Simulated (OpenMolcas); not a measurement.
# Frequency calculation, with input and output: C2H6AlN (part 2 of 2)

C2H6AlN, SMILES CC#[N+][AlH3-]; HF/3-21G, RHF (OpenMolcas 26.06). The run did not end well. The geometry comes from this level: PBE0-D4/def2-TZVP.

Geometry of the input (Å):
```
C  -0.9995  1.5443  -1.2166
C  -0.3445  0.5335  -0.4244
N  0.1753  -0.2677  0.2040
Al 1.0996  -1.6823  1.3179
H  -1.4989  2.2585  -0.5600
H  -1.7384  1.0771  -1.8697
H  -0.2611  2.0690  -1.8250
H  0.5381  -2.9911  0.5886
H  0.4910  -1.3171  2.7520
H  2.6213  -1.2753  1.0362
```

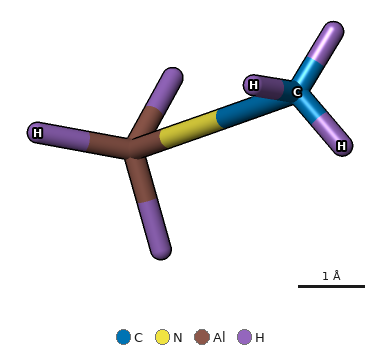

**Figure 1.** The input geometry (stick view, seen at an oblique angle). Sticks mark near contacts.

Log, continued:
```
      SCF Algorithm: Conventional
      Minimized density differences are used
      Number of density matrices in core                 5
      Maximum number of NDDO SCF iterations            400
      Maximum number of HF SCF iterations              400
      Threshold for SCF energy change             1.00E-09
      Threshold for density matrix                1.00E-04
      Threshold for Fock matrix                   1.50E-04
      Threshold for linear dependence             1.00E-09
      Threshold at which DIIS is turned on        1.50E-01
      Maximum depth in the DIIS procedure                5
      Maximum depth in the BFGS Hessian update          30
      Threshold at which QNR/C2DIIS is turned on  7.50E-02
      Threshold for Norm(delta) (QNR/C2DIIS)      1.00E-03
      All orbitals punched on: SCFORB
--

      Input vectors read from INPORB
      Orbital file label: *Guess orbitals

++ Convergence information
                                   SCF        iterations: Energy and convergence statistics

Iter     Tot. SCF        One-elec.       Two-elec.     Energy      Max Dij or  Max Fij      DNorm      TNorm      AccCon     Time
         Energy          Energy          Energy        Change      Delta Norm                                                in Sec.
   1  -373.059855851  -771.600792512   266.956653066   0.00E+00    3.87E-01*   2.10E-01*    7.13E+00   1.03E+02   None         0.
   2  -373.329939004  -773.762588019   268.848365420  -2.70E-01*   3.34E-01*   1.15E-01*    2.72E+00   1.03E+02   EDIIS        0.
   3  -373.412171946  -775.136856074   270.140400533  -8.22E-02*   6.35E-02*   6.80E-02*    1.36E+00   1.03E+02   EDIIS        0.
   4  -373.515359085  -774.122717094   269.023074413  -1.03E-01*   9.89E-03*   9.55E-03*    2.18E-01   1.03E+02   c2DIIS       0.
   5  -373.519814673  -774.404594653   269.300496385  -4.46E-03*   5.33E-03*   1.84E-03*    5.70E-02   1.03E+02   QNRc2DIIS    0.
   6  -373.519890483  -774.379052113   269.274878035  -7.58E-05*   3.19E-03*   6.95E-04*    1.28E-02   1.03E+02   QNRc2DIIS    0.
   7  -373.519902649  -774.392647041   269.288460797  -1.22E-05*   6.50E-04    2.41E-04*    3.36E-03   1.03E+02   QNRc2DIIS    0.
   8  -373.519903299  -774.390389335   269.286202440  -6.50E-07*   2.28E-04    1.04E-04     6.24E-04   1.03E+02   QNRc2DIIS    0.
   9  -373.519903474  -774.390301905   269.286114836  -1.75E-07*   4.29E-05    1.84E-05     1.33E-04   1.03E+02   QNRc2DIIS    0.
  10  -373.519903478  -774.390311074   269.286124001  -3.98E-09*   6.47E-06    2.23E-06     8.70E-05   1.03E+02   QNRc2DIIS    0.
  11  -373.519903478  -774.390355493   269.286168420  -8.86E-11    1.42E-06    5.36E-07     7.47E-06   1.03E+02   QNRc2DIIS    0.

       Convergence after  11 Iterations
--

 *****************************************************************************************************************************
 *                                             SCF/KS-DFT Program, Final results                                             *
 *                                                       Final Results                                                       *
 *****************************************************************************************************************************

::    Total SCF energy                               -373.5199034778
      One-electron energy                            -774.3903554928
      Two-electron energy                             269.2861684196
      Nuclear repulsion energy                        131.5842835955
      Kinetic energy (interpolated)                   372.8221444481
      Virial theorem                                    1.0018715600
      Total spin, S(S+1)                                0.0000000000
      Total spin, S                                     0.0000000000
      Max non-diagonal density matrix element           0.0000010776
      Max non-diagonal Fock matrix element              0.0000000680

      No orbitals printed

++    Molecular charges:
      ------------------

      Mulliken charges per centre
      ---------------------------

                C1      C2      N3      AL4     H5      H6      H7      H8      H9      H10
      Total    6.6130  5.4328  7.7128 12.2106  0.6988  0.6988  0.6988  1.3114  1.3115  1.3115

      N-E     -0.6130  0.5672 -0.7128  0.7894  0.3012  0.3012  0.3012 -0.3114 -0.3115 -0.3115

      Total electronic charge=   38.000000

      Total            charge=   -0.000000
--

++    Molecular properties:
      ---------------------

      Charge (e):
                      =   -0.0000
      Dipole Moment (debye):
      Origin of the operator (angstrom)=    0.2273   -0.3433    0.2653
                   X= -4.0247E+00               Y=  6.1836E+00               Z= -4.8584E+00           Total=  8.8340E+00
      Quadrupole Moment (debye*angstrom):
      Origin of the operator (angstrom)=    0.2273   -0.3433    0.2653
                  XX= -3.5785E+01              XY= -3.0722E+00              XZ=  2.4136E+00              YY= -3.3062E+01
                  YZ= -3.7098E+00              ZZ= -3.4869E+01
      In traceless form (debye*angstrom)
                  XX= -1.8192E+00              XY= -4.6083E+00              XZ=  3.6204E+00              YY=  2.2652E+00
                  YZ= -5.5647E+00              ZZ= -4.4602E-01
--

--- Stop Module: scf /rc=_RC_ALL_IS_WELL_ ---

--- Start Module: slapaf ---

                                              &SLAPAF

                       available to each process: 1.9 GB of memory, 1 thread

--- Stop Module: slapaf /rc=_RC_INVOKED_OTHER_MODULE_ ---

--- Start Module: alaska ---

                                              &ALASKA

                       available to each process: 1.9 GB of memory, 1 thread

                     Threshold for contributions to the gradient: 1.000E-07

                    ********************************************
                    * Symmetry Adapted Cartesian Displacements *
                    ********************************************

           Irreducible representation : a
           Basis function(s) of irrep: x, y, xy, Rz, z, xz, Ry, yz, Rx, I

 Basis Label        Type   Center Phase
   1   C1           x         1     1
   2   C1           y         1     1
   3   C1           z         1     1
   4   C2           x         2     1
   5   C2           y         2     1
   6   C2           z         2     1
   7   N3           x         3     1
   8   N3           y         3     1
   9   N3           z         3     1
  10   AL4          x         4     1
  11   AL4          y         4     1
  12   AL4          z         4     1
  13   H5           x         5     1
  14   H5           y         5     1
  15   H5           z         5     1
  16   H6           x         6     1
  17   H6           y         6     1
  18   H6           z         6     1
  19   H7           x         7     1
  20   H7           y         7     1
  21   H7           z         7     1
  22   H8           x         8     1
  23   H8           y         8     1
  24   H8           z         8     1
  25   H9           x         9     1
  26   H9           y         9     1
  27   H9           z         9     1
  28   H10          x        10     1
  29   H10          y        10     1
  30   H10          z        10     1

                     No automatic utilization of translational and rotational invariance of the energy is employed.

 Conventional ERI gradients!

 **************************************************
 *              Molecular gradients               *
 **************************************************

  Irreducible representation: a
 ------------------------------------------------------------------------------------------
                              X                       Y                       Z
 ------------------------------------------------------------------------------------------
  C1                6.11391130763450E-03   -9.36060894870905E-03    7.42506296201806E-03
  C2               -1.64009756223926E-02    2.52777138926596E-02   -1.98382934178962E-02
  N3                1.44576531238236E-02   -2.23220676547768E-02    1.74939080151955E-02
  AL4               4.10863998374644E-05   -6.04249238200794E-05    5.10020122570509E-05
  H5               -2.39074951485652E-03    3.37305187180625E-03    4.27485513353121E-03
  H6               -3.79315839675654E-03   -3.36424363027210E-03   -3.21208353626523E-03
  H7                4.66434012562056E-03    2.29657032133002E-03   -2.93515639839592E-03
  H8                8.08438246510113E-04    4.22461763027293E-03    1.09872702620772E-03
  H9                9.17531674750061E-04    1.85531481676215E-05   -4.32864687090762E-03
  H10              -4.41807734413890E-03   -8.31617066150980E-05   -2.93749257483933E-05
 ------------------------------------------------------------------------------------------

--- Stop Module: alaska /rc=_RC_ALL_IS_WELL_ ---

--- Start Module: slapaf ---

                                              &SLAPAF

                       available to each process: 1.9 GB of memory, 1 thread

++       Slapaf input parameters:
         ------------------------

 Maximum number of iterations:                50
 Convergence test a la Schlegel.
 Convergence criterion on gradient/para.<=: 3.0E-04
 Convergence criterion on step/parameter<=: 3.0E-04
 Convergence criterion on energy change <=: 0.0E+00
 Parameters for step-restricted optimization
 Maximum step length (initial seed):       3.00E-01

 -RFO activated with parameters:
   Maximum number of data points used in RFO:      5
 Line search is performed

 -Optimization for minimum.
  Optimization method: RS-RFO.

 -Initial Hessian guessed by Hessian Model Function (HMF).
  HMF augmented with weak interactions.

 -Hessian update method: Broyden-Fletcher-Goldfarb-Shanno
  Maximum number of points in Hessian update:  5

 -Relaxation will be done on non-redundant internal coordinates, based on
  force constant weighted redundant internal coordinates.

--

 ******************************************
 * Statistics of the internal coordinates *
 ******************************************
 Translations and Rotations:         0
 Bonds                     :         9
 Angles                    :        16
 Torsions                  :         0
 Out-of-plane angles       :         3

  Too many iterations in RS

  NewCar: rInt
  mat. size =    24x    1
   0.0145197282
  -0.0020827781
   5.2382615400
   0.1692739537
   0.3597477607
   0.1381877102
  -0.1320366506
   0.9759238093
   0.1771963823
   0.3222331426
   0.1390911128
   0.3430113402
  -2.7256706644
   0.9473520315
   1.1199563862
   3.9031259490
   0.6337855172
   0.5994643522
   1.6071023888
   1.2378694120
   4.4505648870
   3.8730612682
   4.0464196462
   0.1235446240

  NewCar: qInt
  mat. size =    24x    1
***************
***************
***************
***************
***************
***************
***************
***************
***************
***************
***************
***************
***************
***************
***************
***************
***************
***************
***************
***************
***************
***************
***************
***************
 ###############################################################################
 ###    ERROR: Error in NewCar                                               ###
 ###############################################################################

 ***********************************************
  ERROR: No convergence in NewCar !
  Strong linear dependency among Coordinates.
  Hint: Try to change the Internal Coordinates.
 ***********************************************

  NewCar: rInt
  mat. size =    24x    1
   0.0145197282
  -0.0020827781
   5.2382615400
   0.1692739537
   0.3597477607
   0.1381877102
  -0.1320366506
   0.9759238093
   0.1771963823
   0.3222331426
   0.1390911128
   0.3430113402
  -2.7256706644
   0.9473520315
   1.1199563862
   3.9031259490
   0.6337855172
   0.5994643522
   1.6071023888
   1.2378694120
   4.4505648870
   3.8730612682
   4.0464196462
   0.1235446240

  NewCar: qInt
  mat. size =    24x    1
***************
***************
***************
***************
***************
***************
***************
***************
***************
***************
***************
***************
***************
***************
***************
***************
***************
***************
***************
***************
***************
***************
***************
***************

--- Stop Module: slapaf /rc=_RC_NOT_CONVERGED_ ---

.#######################.
.# Convergence problem #.
.#######################.

    Timing: Wall=2.96 User=2.35 System=0.56
```

What the run reported:

| quantity | value |
| --- | --- |
| outcome | not converged |
| basis functions | 52 |
| wall time | 3.3 s |
| peak memory | 0.38 GiB |

What went wrong:

The run did not converge. Its last values aren't those of a finished run.

Hardware: one thread of Intel Xeon Platinum 8375C (Ice Lake). The host was shared with other jobs.
